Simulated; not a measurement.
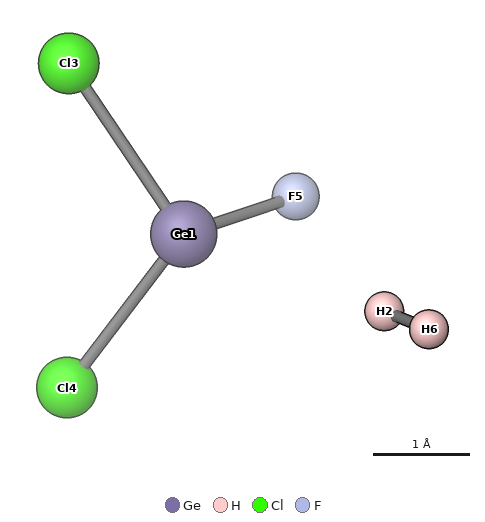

*The starting structure (ball-and-stick view, seen at a tilt; atoms are numbered from 1 in the order of the input). Sticks mark near contacts.*

## Molecular dynamics of GeH₂Cl₂F (part 1 of 3)

GeH₂Cl₂F, multiplicity 2, computed with UKS r2SCAN/def2-SVP.

It belongs to a series of runs on one base structure; here: dynamics from the highest image of the converged band. Figures and captions count atoms from 1; the log counts them from 0 in places.

The program's output
```
Engine: dft, aarch64-unknown-linux-gnu
Functional definition: r2SCAN
  parameter k0 = 0.174
  parameter k1 = 0.065
  parameter a1 = 4.9479
  exchange = r2scan_x(k0 = k0, k1 = k1, a1 = a1)
  correlation = r2scan_c
1005 factors; their error is unknown
mean field evaluation 1: about -84292.3542 eV, gradient 2.6e1 eV
mean field evaluation 2: about -84274.9958 eV, gradient 7.5e1 eV
mean field evaluation 4: about -84294.6218 eV, gradient 4.7e0 eV
mean field evaluation 8: about -84294.7230 eV, gradient 5.4e-2 eV
mean field evaluation 16: about -84294.6543 eV, gradient 1.1e-4 eV
mean field -84294.65427955 eV, -3097.7714078046 hartree, gradient 1.7e-5 eV, S^2 0.753361; 0 other end points of the search recorded, 0 dependent functions left out
the calculation of the forces begins
reference -84294.65428930 eV, -3097.7714081628 hartree; 39, 38 occupied and 53, 54 virtual orbitals, 1005 factors
md step     0: t =     0.00 fs  T =   300.0 K  F+E_penalty+E_count = -84294.65427955 eV  E_kin = 0.155112 eV  conserved = -84294.49916755 eV  (33 SCF iters)
these checks for a lower state are left out or cut short: starts, cluster_reference, orbital_swaps, neighbouring_geometries, increment
1005 factors; their error is unknown
mean field -84294.65281164 eV, -3097.7713538599 hartree, gradient 1.1e-5 eV, S^2 0.753374; 0 other end points of the search recorded, 0 dependent functions left out
the calculation of the forces begins
reference -84294.65282137 eV, -3097.7713542177 hartree; 39, 38 occupied and 53, 54 virtual orbitals, 1005 factors
md step     1: t =     0.50 fs  T =   297.3 K  F+E_penalty+E_count = -84294.65281164 eV  E_kin = 0.153707 eV  conserved = -84294.49910472 eV  (30 SCF iters)
[... from here on the SCF iterations and repeated set-up lines of each step are left out, up to the last step ...]
md step     2: t =     1.00 fs  T =   290.8 K  F+E_penalty+E_count = -84294.64935731 eV  E_kin = 0.150379 eV  conserved = -84294.49897875 eV  (29 SCF iters)
md step     3: t =     1.50 fs  T =   284.3 K  F+E_penalty+E_count = -84294.64584021 eV  E_kin = 0.146974 eV  conserved = -84294.49886623 eV  (29 SCF iters)
md step     4: t =     2.00 fs  T =   280.8 K  F+E_penalty+E_count = -84294.64400350 eV  E_kin = 0.145178 eV  conserved = -84294.49882588 eV  (29 SCF iters)
md step     5: t =     2.50 fs  T =   281.6 K  F+E_penalty+E_count = -84294.64447647 eV  E_kin = 0.145600 eV  conserved = -84294.49887696 eV  (29 SCF iters)
md step     6: t =     3.00 fs  T =   285.2 K  F+E_penalty+E_count = -84294.64646314 eV  E_kin = 0.147469 eV  conserved = -84294.49899422 eV  (29 SCF iters)
md step     7: t =     3.50 fs  T =   288.2 K  F+E_penalty+E_count = -84294.64814834 eV  E_kin = 0.149033 eV  conserved = -84294.49911502 eV  (28 SCF iters)
md step     8: t =     4.00 fs  T =   287.3 K  F+E_penalty+E_count = -84294.64769085 eV  E_kin = 0.148527 eV  conserved = -84294.49916351 eV  (28 SCF iters)
md step     9: t =     4.50 fs  T =   281.0 K  F+E_penalty+E_count = -84294.64439028 eV  E_kin = 0.145295 eV  conserved = -84294.49909537 eV  (28 SCF iters)
md step    10: t =     5.00 fs  T =   271.5 K  F+E_penalty+E_count = -84294.63932317 eV  E_kin = 0.140378 eV  conserved = -84294.49894483 eV  (28 SCF iters)
md step    11: t =     5.50 fs  T =   263.0 K  F+E_penalty+E_count = -84294.63478882 eV  E_kin = 0.135970 eV  conserved = -84294.49881844 eV  (29 SCF iters)
md step    12: t =     6.00 fs  T =   258.9 K  F+E_penalty+E_count = -84294.63269394 eV  E_kin = 0.133878 eV  conserved = -84294.49881607 eV  (28 SCF iters)
md step    13: t =     6.50 fs  T =   259.4 K  F+E_penalty+E_count = -84294.63307469 eV  E_kin = 0.134136 eV  conserved = -84294.49893878 eV  (28 SCF iters)
md step    14: t =     7.00 fs  T =   261.1 K  F+E_penalty+E_count = -84294.63408025 eV  E_kin = 0.134992 eV  conserved = -84294.49908798 eV  (28 SCF iters)
md step    15: t =     7.50 fs  T =   259.7 K  F+E_penalty+E_count = -84294.63342975 eV  E_kin = 0.134273 eV  conserved = -84294.49915685 eV  (29 SCF iters)
md step    16: t =     8.00 fs  T =   253.2 K  F+E_penalty+E_count = -84294.63003254 eV  E_kin = 0.130923 eV  conserved = -84294.49910975 eV  (29 SCF iters)
md step    17: t =     8.50 fs  T =   242.9 K  F+E_penalty+E_count = -84294.62456505 eV  E_kin = 0.125576 eV  conserved = -84294.49898947 eV  (29 SCF iters)
md step    18: t =     9.00 fs  T =   232.1 K  F+E_penalty+E_count = -84294.61885883 eV  E_kin = 0.119988 eV  conserved = -84294.49887091 eV  (29 SCF iters)
md step    19: t =     9.50 fs  T =   224.2 K  F+E_penalty+E_count = -84294.61474813 eV  E_kin = 0.115931 eV  conserved = -84294.49881668 eV  (29 SCF iters)
md step    20: t =    10.00 fs  T =   220.9 K  F+E_penalty+E_count = -84294.61307797 eV  E_kin = 0.114225 eV  conserved = -84294.49885279 eV  (29 SCF iters)
md step    21: t =    10.50 fs  T =   221.1 K  F+E_penalty+E_count = -84294.61328616 eV  E_kin = 0.114325 eV  conserved = -84294.49896130 eV  (29 SCF iters)
md step    22: t =    11.00 fs  T =   221.7 K  F+E_penalty+E_count = -84294.61369127 eV  E_kin = 0.114606 eV  conserved = -84294.49908564 eV  (33 SCF iters)
md step    23: t =    11.50 fs  T =   219.0 K  F+E_penalty+E_count = -84294.61239444 eV  E_kin = 0.113244 eV  conserved = -84294.49915044 eV  (28 SCF iters)
md step    24: t =    12.00 fs  T =   211.5 K  F+E_penalty+E_count = -84294.60844337 eV  E_kin = 0.109340 eV  conserved = -84294.49910297 eV  (28 SCF iters)
md step    25: t =    12.50 fs  T =   200.5 K  F+E_penalty+E_count = -84294.60260412 eV  E_kin = 0.103642 eV  conserved = -84294.49896210 eV  (28 SCF iters)
md step    26: t =    13.00 fs  T =   190.0 K  F+E_penalty+E_count = -84294.59703936 eV  E_kin = 0.098216 eV  conserved = -84294.49882383 eV  (29 SCF iters)
md step    27: t =    13.50 fs  T =   183.8 K  F+E_penalty+E_count = -84294.59384002 eV  E_kin = 0.095044 eV  conserved = -84294.49879584 eV  (28 SCF iters)
md step    28: t =    14.00 fs  T =   182.8 K  F+E_penalty+E_count = -84294.59342853 eV  E_kin = 0.094528 eV  conserved = -84294.49890032 eV  (28 SCF iters)
md step    29: t =    14.50 fs  T =   184.1 K  F+E_penalty+E_count = -84294.59423111 eV  E_kin = 0.095178 eV  conserved = -84294.49905286 eV  (29 SCF iters)
md step    30: t =    15.00 fs  T =   183.3 K  F+E_penalty+E_count = -84294.59392311 eV  E_kin = 0.094781 eV  conserved = -84294.49914189 eV  (28 SCF iters)
md step    31: t =    15.50 fs  T =   177.9 K  F+E_penalty+E_count = -84294.59111272 eV  E_kin = 0.091997 eV  conserved = -84294.49911593 eV  (29 SCF iters)
md step    32: t =    16.00 fs  T =   168.5 K  F+E_penalty+E_count = -84294.58614952 eV  E_kin = 0.087144 eV  conserved = -84294.49900546 eV  (30 SCF iters)
md step    33: t =    16.50 fs  T =   158.3 K  F+E_penalty+E_count = -84294.58070456 eV  E_kin = 0.081822 eV  conserved = -84294.49888257 eV  (29 SCF iters)
md step    34: t =    17.00 fs  T =   150.6 K  F+E_penalty+E_count = -84294.57667358 eV  E_kin = 0.077860 eV  conserved = -84294.49881339 eV  (28 SCF iters)
md step    35: t =    17.50 fs  T =   147.6 K  F+E_penalty+E_count = -84294.57513168 eV  E_kin = 0.076300 eV  conserved = -84294.49883150 eV  (29 SCF iters)
md step    36: t =    18.00 fs  T =   148.7 K  F+E_penalty+E_count = -84294.57579717 eV  E_kin = 0.076869 eV  conserved = -84294.49892777 eV  (29 SCF iters)
md step    37: t =    18.50 fs  T =   151.1 K  F+E_penalty+E_count = -84294.57717588 eV  E_kin = 0.078122 eV  conserved = -84294.49905356 eV  (27 SCF iters)
md step    38: t =    19.00 fs  T =   151.2 K  F+E_penalty+E_count = -84294.57733794 eV  E_kin = 0.078202 eV  conserved = -84294.49913643 eV  (28 SCF iters)
md step    39: t =    19.50 fs  T =   146.9 K  F+E_penalty+E_count = -84294.57504756 eV  E_kin = 0.075932 eV  conserved = -84294.49911563 eV  (28 SCF iters)
md step    40: t =    20.00 fs  T =   138.6 K  F+E_penalty+E_count = -84294.57066712 eV  E_kin = 0.071676 eV  conserved = -84294.49899161 eV  (28 SCF iters)
md step    41: t =    20.50 fs  T =   130.1 K  F+E_penalty+E_count = -84294.56611354 eV  E_kin = 0.067269 eV  conserved = -84294.49884463 eV  (28 SCF iters)
md step    42: t =    21.00 fs  T =   125.4 K  F+E_penalty+E_count = -84294.56361631 eV  E_kin = 0.064830 eV  conserved = -84294.49878663 eV  (29 SCF iters)
md step    43: t =    21.50 fs  T =   126.1 K  F+E_penalty+E_count = -84294.56404886 eV  E_kin = 0.065185 eV  conserved = -84294.49886433 eV  (28 SCF iters)
md step    44: t =    22.00 fs  T =   130.0 K  F+E_penalty+E_count = -84294.56624086 eV  E_kin = 0.067226 eV  conserved = -84294.49901466 eV  (27 SCF iters)
md step    45: t =    22.50 fs  T =   133.0 K  F+E_penalty+E_count = -84294.56790565 eV  E_kin = 0.068781 eV  conserved = -84294.49912499 eV  (28 SCF iters)
md step    46: t =    23.00 fs  T =   131.9 K  F+E_penalty+E_count = -84294.56732616 eV  E_kin = 0.068199 eV  conserved = -84294.49912742 eV  (33 SCF iters)
md step    47: t =    23.50 fs  T =   126.5 K  F+E_penalty+E_count = -84294.56441820 eV  E_kin = 0.065384 eV  conserved = -84294.49903383 eV  (27 SCF iters)
md step    48: t =    24.00 fs  T =   119.3 K  F+E_penalty+E_count = -84294.56058533 eV  E_kin = 0.061676 eV  conserved = -84294.49890944 eV  (29 SCF iters)
md step    49: t =    24.50 fs  T =   113.9 K  F+E_penalty+E_count = -84294.55773962 eV  E_kin = 0.058916 eV  conserved = -84294.49882378 eV  (28 SCF iters)
md step    50: t =    25.00 fs  T =   112.9 K  F+E_penalty+E_count = -84294.55721232 eV  E_kin = 0.058393 eV  conserved = -84294.49881907 eV  (29 SCF iters)
md step    51: t =    25.50 fs  T =   116.4 K  F+E_penalty+E_count = -84294.55907714 eV  E_kin = 0.060180 eV  conserved = -84294.49889745 eV  (29 SCF iters)
md step    52: t =    26.00 fs  T =   122.0 K  F+E_penalty+E_count = -84294.56211528 eV  E_kin = 0.063095 eV  conserved = -84294.49902068 eV  (28 SCF iters)
md step    53: t =    26.50 fs  T =   126.3 K  F+E_penalty+E_count = -84294.56442909 eV  E_kin = 0.065308 eV  conserved = -84294.49912139 eV  (29 SCF iters)
md step    54: t =    27.00 fs  T =   126.4 K  F+E_penalty+E_count = -84294.56450070 eV  E_kin = 0.065368 eV  conserved = -84294.49913273 eV  (28 SCF iters)
md step    55: t =    27.50 fs  T =   122.2 K  F+E_penalty+E_count = -84294.56220690 eV  E_kin = 0.063173 eV  conserved = -84294.49903350 eV  (29 SCF iters)
md step    56: t =    28.00 fs  T =   116.4 K  F+E_penalty+E_count = -84294.55909245 eV  E_kin = 0.060209 eV  conserved = -84294.49888349 eV  (29 SCF iters)
md step    57: t =    28.50 fs  T =   113.4 K  F+E_penalty+E_count = -84294.55744256 eV  E_kin = 0.058650 eV  conserved = -84294.49879251 eV  (29 SCF iters)
md step    58: t =    29.00 fs  T =   115.6 K  F+E_penalty+E_count = -84294.55862763 eV  E_kin = 0.059794 eV  conserved = -84294.49883351 eV  (28 SCF iters)
md step    59: t =    29.50 fs  T =   122.0 K  F+E_penalty+E_count = -84294.56203001 eV  E_kin = 0.063057 eV  conserved = -84294.49897335 eV  (29 SCF iters)
md step    60: t =    30.00 fs  T =   128.5 K  F+E_penalty+E_count = -84294.56553046 eV  E_kin = 0.066426 eV  conserved = -84294.49910475 eV  (29 SCF iters)
md step    61: t =    30.50 fs  T =   131.4 K  F+E_penalty+E_count = -84294.56710169 eV  E_kin = 0.067961 eV  conserved = -84294.49914083 eV  (29 SCF iters)
md step    62: t =    31.00 fs  T =   129.7 K  F+E_penalty+E_count = -84294.56614447 eV  E_kin = 0.067073 eV  conserved = -84294.49907103 eV  (30 SCF iters)
md step    63: t =    31.50 fs  T =   125.2 K  F+E_penalty+E_count = -84294.56368654 eV  E_kin = 0.064737 eV  conserved = -84294.49894951 eV  (29 SCF iters)
md step    64: t =    32.00 fs  T =   121.3 K  F+E_penalty+E_count = -84294.56158527 eV  E_kin = 0.062738 eV  conserved = -84294.49884752 eV  (29 SCF iters)
md step    65: t =    32.50 fs  T =   121.1 K  F+E_penalty+E_count = -84294.56142153 eV  E_kin = 0.062605 eV  conserved = -84294.49881660 eV  (29 SCF iters)
md step    66: t =    33.00 fs  T =   125.3 K  F+E_penalty+E_count = -84294.56367750 eV  E_kin = 0.064806 eV  conserved = -84294.49887113 eV  (29 SCF iters)
md step    67: t =    33.50 fs  T =   132.5 K  F+E_penalty+E_count = -84294.56750143 eV  E_kin = 0.068516 eV  conserved = -84294.49898570 eV  (29 SCF iters)
md step    68: t =    34.00 fs  T =   139.3 K  F+E_penalty+E_count = -84294.57112218 eV  E_kin = 0.072021 eV  conserved = -84294.49910069 eV  (31 SCF iters)
md step    69: t =    34.50 fs  T =   142.4 K  F+E_penalty+E_count = -84294.57279184 eV  E_kin = 0.073646 eV  conserved = -84294.49914598 eV  (32 SCF iters)
md step    70: t =    35.00 fs  T =   140.8 K  F+E_penalty+E_count = -84294.57186832 eV  E_kin = 0.072788 eV  conserved = -84294.49908035 eV  (30 SCF iters)
md step    71: t =    35.50 fs  T =   136.3 K  F+E_penalty+E_count = -84294.56939623 eV  E_kin = 0.070459 eV  conserved = -84294.49893718 eV  (31 SCF iters)
md step    72: t =    36.00 fs  T =   133.0 K  F+E_penalty+E_count = -84294.56757181 eV  E_kin = 0.068755 eV  conserved = -84294.49881646 eV  (29 SCF iters)
md step    73: t =    36.50 fs  T =   134.2 K  F+E_penalty+E_count = -84294.56822132 eV  E_kin = 0.069408 eV  conserved = -84294.49881301 eV  (28 SCF iters)
md step    74: t =    37.00 fs  T =   140.2 K  F+E_penalty+E_count = -84294.57139653 eV  E_kin = 0.072466 eV  conserved = -84294.49893016 eV  (29 SCF iters)
md step    75: t =    37.50 fs  T =   147.5 K  F+E_penalty+E_count = -84294.57532780 eV  E_kin = 0.076252 eV  conserved = -84294.49907611 eV  (30 SCF iters)
md step    76: t =    38.00 fs  T =   152.1 K  F+E_penalty+E_count = -84294.57777950 eV  E_kin = 0.078631 eV  conserved = -84294.49914875 eV  (30 SCF iters)
md step    77: t =    38.50 fs  T =   151.8 K  F+E_penalty+E_count = -84294.57760188 eV  E_kin = 0.078491 eV  conserved = -84294.49911043 eV  (30 SCF iters)
md step    78: t =    39.00 fs  T =   147.6 K  F+E_penalty+E_count = -84294.57533307 eV  E_kin = 0.076334 eV  conserved = -84294.49899857 eV  (30 SCF iters)
md step    79: t =    39.50 fs  T =   142.7 K  F+E_penalty+E_count = -84294.57267005 eV  E_kin = 0.073787 eV  conserved = -84294.49888325 eV  (30 SCF iters)
md step    80: t =    40.00 fs  T =   140.4 K  F+E_penalty+E_count = -84294.57139428 eV  E_kin = 0.072569 eV  conserved = -84294.49882514 eV  (29 SCF iters)
md step    81: t =    40.50 fs  T =   142.3 K  F+E_penalty+E_count = -84294.57241091 eV  E_kin = 0.073559 eV  conserved = -84294.49885214 eV  (28 SCF iters)
md step    82: t =    41.00 fs  T =   147.7 K  F+E_penalty+E_count = -84294.57529944 eV  E_kin = 0.076348 eV  conserved = -84294.49895189 eV  (29 SCF iters)
md step    83: t =    41.50 fs  T =   153.6 K  F+E_penalty+E_count = -84294.57851371 eV  E_kin = 0.079439 eV  conserved = -84294.49907477 eV  (31 SCF iters)
md step    84: t =    42.00 fs  T =   156.7 K  F+E_penalty+E_count = -84294.58017470 eV  E_kin = 0.081025 eV  conserved = -84294.49915003 eV  (31 SCF iters)
md step    85: t =    42.50 fs  T =   154.8 K  F+E_penalty+E_count = -84294.57917091 eV  E_kin = 0.080050 eV  conserved = -84294.49912131 eV  (30 SCF iters)
md step    86: t =    43.00 fs  T =   148.9 K  F+E_penalty+E_count = -84294.57599116 eV  E_kin = 0.076997 eV  conserved = -84294.49899463 eV  (30 SCF iters)
md step    87: t =    43.50 fs  T =   142.6 K  F+E_penalty+E_count = -84294.57259648 eV  E_kin = 0.073744 eV  conserved = -84294.49885281 eV  (30 SCF iters)
md step    88: t =    44.00 fs  T =   139.9 K  F+E_penalty+E_count = -84294.57114096 eV  E_kin = 0.072337 eV  conserved = -84294.49880425 eV  (28 SCF iters)
md step    89: t =    44.50 fs  T =   142.1 K  F+E_penalty+E_count = -84294.57235692 eV  E_kin = 0.073468 eV  conserved = -84294.49888852 eV  (29 SCF iters)
md step    90: t =    45.00 fs  T =   146.9 K  F+E_penalty+E_count = -84294.57497378 eV  E_kin = 0.075935 eV  conserved = -84294.49903834 eV  (29 SCF iters)
md step    91: t =    45.50 fs  T =   150.0 K  F+E_penalty+E_count = -84294.57671048 eV  E_kin = 0.077567 eV  conserved = -84294.49914336 eV  (33 SCF iters)
md step    92: t =    46.00 fs  T =   148.5 K  F+E_penalty+E_count = -84294.57593530 eV  E_kin = 0.076796 eV  conserved = -84294.49913908 eV  (28 SCF iters)
md step    93: t =    46.50 fs  T =   142.4 K  F+E_penalty+E_count = -84294.57266242 eV  E_kin = 0.073620 eV  conserved = -84294.49904228 eV  (29 SCF iters)
md step    94: t =    47.00 fs  T =   134.3 K  F+E_penalty+E_count = -84294.56834652 eV  E_kin = 0.069428 eV  conserved = -84294.49891835 eV  (30 SCF iters)
md step    95: t =    47.50 fs  T =   127.8 K  F+E_penalty+E_count = -84294.56489420 eV  E_kin = 0.066059 eV  conserved = -84294.49883557 eV  (29 SCF iters)
md step    96: t =    48.00 fs  T =   125.2 K  F+E_penalty+E_count = -84294.56359238 eV  E_kin = 0.064758 eV  conserved = -84294.49883448 eV  (30 SCF iters)
md step    97: t =    48.50 fs  T =   126.8 K  F+E_penalty+E_count = -84294.56445880 eV  E_kin = 0.065543 eV  conserved = -84294.49891562 eV  (28 SCF iters)
md step    98: t =    49.00 fs  T =   130.0 K  F+E_penalty+E_count = -84294.56623355 eV  E_kin = 0.067195 eV  conserved = -84294.49903897 eV  (31 SCF iters)
md step    99: t =    49.50 fs  T =   131.3 K  F+E_penalty+E_count = -84294.56701921 eV  E_kin = 0.067883 eV  conserved = -84294.49913642 eV  (30 SCF iters)
md step   100: t =    50.00 fs  T =   128.1 K  F+E_penalty+E_count = -84294.56535606 eV  E_kin = 0.066215 eV  conserved = -84294.49914102 eV  (30 SCF iters)
md step   101: t =    50.50 fs  T =   120.3 K  F+E_penalty+E_count = -84294.56123068 eV  E_kin = 0.062196 eV  conserved = -84294.49903473 eV  (31 SCF iters)
md step   102: t =    51.00 fs  T =   111.0 K  F+E_penalty+E_count = -84294.55629846 eV  E_kin = 0.057416 eV  conserved = -84294.49888235 eV  (30 SCF iters)
md step   103: t =    51.50 fs  T =   104.6 K  F+E_penalty+E_count = -84294.55288164 eV  E_kin = 0.054085 eV  conserved = -84294.49879628 eV  (29 SCF iters)
md step   104: t =    52.00 fs  T =   103.3 K  F+E_penalty+E_count = -84294.55227998 eV  E_kin = 0.053435 eV  conserved = -84294.49884536 eV  (28 SCF iters)
md step   105: t =    52.50 fs  T =   105.9 K  F+E_penalty+E_count = -84294.55375537 eV  E_kin = 0.054766 eV  conserved = -84294.49898933 eV  (28 SCF iters)
md step   106: t =    53.00 fs  T =   108.3 K  F+E_penalty+E_count = -84294.55512545 eV  E_kin = 0.056008 eV  conserved = -84294.49911705 eV  (29 SCF iters)
md step   107: t =    53.50 fs  T =   106.9 K  F+E_penalty+E_count = -84294.55441847 eV  E_kin = 0.055275 eV  conserved = -84294.49914389 eV  (28 SCF iters)
md step   108: t =    54.00 fs  T =   100.8 K  F+E_penalty+E_count = -84294.55117973 eV  E_kin = 0.052115 eV  conserved = -84294.49906437 eV  (28 SCF iters)
md step   109: t =    54.50 fs  T =    92.2 K  F+E_penalty+E_count = -84294.54659092 eV  E_kin = 0.047654 eV  conserved = -84294.49893728 eV  (29 SCF iters)
md step   110: t =    55.00 fs  T =    84.6 K  F+E_penalty+E_count = -84294.54259965 eV  E_kin = 0.043764 eV  conserved = -84294.49883592 eV  (29 SCF iters)
md step   111: t =    55.50 fs  T =    81.2 K  F+E_penalty+E_count = -84294.54077816 eV  E_kin = 0.041967 eV  conserved = -84294.49881137 eV  (30 SCF iters)
md step   112: t =    56.00 fs  T =    82.5 K  F+E_penalty+E_count = -84294.54150942 eV  E_kin = 0.042634 eV  conserved = -84294.49887511 eV  (29 SCF iters)
```

Timing: the r2SCAN/def2-SVP dynamics run behind this (6 atoms in its input) needed 10 min (wall time) on 4 threads of Arm Neoverse V1, with a peak memory of 0.22 GiB. The command was `dft run input.yaml --threads 4 --pin off --max-ram 5120MiB --backend cpu --events-out ev --progress --plain --runs-dir out`. The host was shared with other jobs. The program was a development build.
